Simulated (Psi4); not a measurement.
# NBrO (nitrosyl bromide): MP2/aug-cc-pVTZ (density fitting, density fitting for correlation, sweep point 2)

What is the vertical electron affinity of NBrO (nitrosyl bromide) at MP2/aug-cc-pVTZ (density fitting, density fitting for correlation, sweep point 2)? 

The results are computed with Psi4 1.11.

2 further runs of the same task are left out: 2 for a known fault of the program.

## Step 1: The structure to begin with

NBrO: 3 atoms, total charge 0, spin state singlet. As SMILES, `O=NBr`. The coordinates come from a GFN2-xTB relaxation.

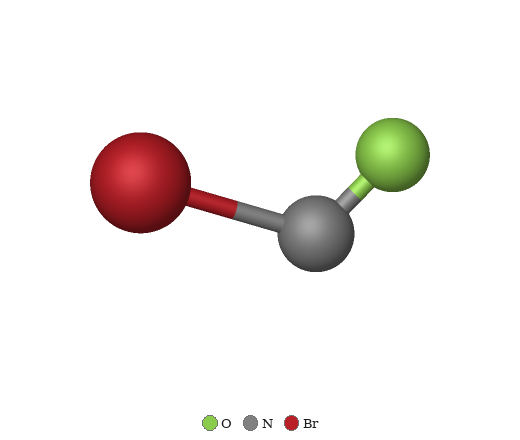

Viewed from a chosen angle; oxygen green, nitrogen grey, bromine red.

## Step 2: A single-point energy at MP2/aug-cc-pVTZ (density fitting, density fitting for correlation, sweep point 2)

The input, calc.in:

```
memory 1600 MB

molecule system {
  0 1
  O      0.940720    -0.638530     0.448830
  N     -0.074760    -0.582070    -0.103500
  Br    -0.865960     1.220600    -0.345330
  symmetry c1
}

set basis aug-cc-pVTZ
set reference rhf
set puream true
set scf_type df
set num_frozen_docc 11

energy_value, wavefunction = energy("mp2", return_wfn=True)
print_variables()
```

The run is started by

```sh
$ psi4 -i calc.in -o calc.out -n 1
```

calc.out:

```text
[...]
  Running in c1 symmetry.
[...]
  Nuclear repulsion =  145.618835829711429
[...]
  Multiplicity = 1
[...]
  Nalpha       = 25
  Nbeta        = 25
[...]
    Number of basis functions: 151
[...]
   @DF-RHF iter   1: -2701.46252110392743   -2.09744e+00   6.93496e-03 DIIS/ADIIS
[...]
   @DF-RHF iter  14: -2701.71634230649852   -1.68257e-11   3.94545e-09 DIIS
[...]
    Orbital Energies [Eh]
    ---------------------
    Doubly Occupied:
       1A   -490.042563     2A    -65.182409     3A    -58.537703
       4A    -58.536168     5A    -58.536014     6A    -20.725048
       7A    -15.818438     8A     -9.855211     9A     -7.466771
      10A     -7.459791    11A     -7.459120    12A     -3.210437
      13A     -3.207214    14A     -3.206351    15A     -3.197530
      16A     -3.197511    17A     -1.638046    18A     -1.079275
      19A     -0.932313    20A     -0.745553    21A     -0.737799
      22A     -0.692211    23A     -0.437250    24A     -0.436728
      25A     -0.413855
[...]
  @DF-RHF Final Energy: -2701.71634230649852
   => Energetics <=
    Nuclear Repulsion Energy =            145.6188358297114291
    One-Electron Energy =               -4049.1677374986670657
    Two-Electron Energy =                1201.8325593624567773
    Total Energy =                      -2701.7163423064989729
[...]
 Multipole Moments:
 ------------------------------------------------------------------------------------
     Multipole            Electronic (a.u.)      Nuclear  (a.u.)        Total (a.u.)
 ------------------------------------------------------------------------------------
 L = 1.  Multiply by 2.5417464519 to convert [e a0] to [Debye]
 Dipole X            :         -3.2168207            3.3163289            0.0995082
 Dipole Y            :          4.0427788           -4.2751140           -0.2323353
 Dipole Z            :          0.0000000            0.0000000            0.0000000
 Magnitude           :                                                    0.2527480
[...]
```

Run time: 5.1 s. Hardware: 1 thread of Intel Xeon 6975P-C (Granite Rapids), shared host; peak memory 0.66 GiB.

## Step 3: The doublet anion

The input, job.inp:

```
memory 1600 MB

molecule geom {
  -1 2
  O      0.940720    -0.638530     0.448830
  N     -0.074760    -0.582070    -0.103500
  Br    -0.865960     1.220600    -0.345330
  symmetry c1
}

set {
  basis           aug-cc-pVTZ
  reference       uhf
  puream          true
  scf_type        df
  num_frozen_docc 11
  maxiter         150
}

energy('mp2')
print_variables()
```

The run is started by

```sh
$ psi4 job.inp job.out -n 1
```

job.out:

```text
[...]
  Running in c1 symmetry.
[...]
  Nuclear repulsion =  145.618835829711429
[...]
  Multiplicity = 2
[...]
  Nalpha       = 26
  Nbeta        = 25
[...]
    Number of basis functions: 151
[...]
   @DF-UHF iter   1: -2701.52846336146513   -2.16338e+00   6.79110e-03 ADIIS/DIIS
[...]
   @DF-UHF iter  20: -2701.76445931052649   -1.72804e-11   7.12798e-09 DIIS
[...]
   @S^2 Observed:                7.784589146E-01
[...]
    Orbital Energies [Eh]
    ---------------------
    Alpha Occupied:
       1A   -489.774947     2A    -64.916094     3A    -58.270430
       4A    -58.270236     5A    -58.270128     6A    -20.393038
       7A    -15.464650     8A     -9.589688     9A     -7.198451
      10A     -7.196036    11A     -7.195815    12A     -2.941600
      13A     -2.940049    14A     -2.939783    15A     -2.935998
      16A     -2.935996    17A     -1.344024    18A     -0.818605
      19A     -0.676661    20A     -0.520774    21A     -0.452335
      22A     -0.438635    23A     -0.219982    24A     -0.188121
      25A     -0.136549    26A     -0.132867
    Alpha Virtual:
[...]
  @DF-UHF Final Energy: -2701.76445931052649
   => Energetics <=
    Nuclear Repulsion Energy =            145.6188358297114291
    One-Electron Energy =               -4063.0472865373758395
    Two-Electron Energy =                1215.6639913971380338
    Total Energy =                      -2701.7644593105264903
  UHF NO Occupations:
  HONO-2 :   24  A 1.9946229
  HONO-1 :   25  A 1.9939613
[...]
 Multipole Moments:
 ------------------------------------------------------------------------------------
     Multipole            Electronic (a.u.)      Nuclear  (a.u.)        Total (a.u.)
 ------------------------------------------------------------------------------------
 L = 1.  Multiply by 2.5417464519 to convert [e a0] to [Debye]
 Dipole X            :         -3.7633735            3.3163289           -0.4470445
 Dipole Y            :          4.6518775           -4.2751140            0.3767635
 Dipole Z            :          0.0000000            0.0000000            0.0000000
 Magnitude           :                                                    0.5846362
[...]
```

It took 6 s on 1 thread of Intel Xeon 6975P-C (Granite Rapids), shared host; peak memory 0.66 GiB.

## Step 4: Summary of results

Level: MP2/aug-cc-pVTZ (density fitting, density fitting for correlation, sweep point 2), 11 core orbitals frozen.

| quantity | value |
| --- | --- |
| singlet NBrO: total energy | -2702.40180 Eh |
| singlet NBrO: HOMO energy (Hartree–Fock orbitals) | -11.26 eV |
| singlet NBrO: LUMO energy (Hartree–Fock orbitals) | 1.11 eV |
| singlet NBrO: HOMO–LUMO gap (Hartree–Fock orbitals) | 12.37 eV |
| singlet NBrO: correlation energy (11 core orbitals frozen) | -685.5 mEh |
| doublet anion: total energy | -2702.44001 Eh |
| doublet anion: HOMO energy (Hartree–Fock orbitals) (highest over α and β) | -3.30 eV |
| doublet anion: LUMO energy (Hartree–Fock orbitals) (lowest over α and β) | 5.50 eV |
| doublet anion: correlation energy (11 core orbitals frozen) | -675.6 mEh |
| doublet anion: ⟨S²⟩ of the reference determinant | 0.778 |
| vertical electron affinity (to the doublet anion) | 1.040 eV |

What this shows: At fixed nuclei the extra electron is bound by 1.04 eV (24 kcal/mol).
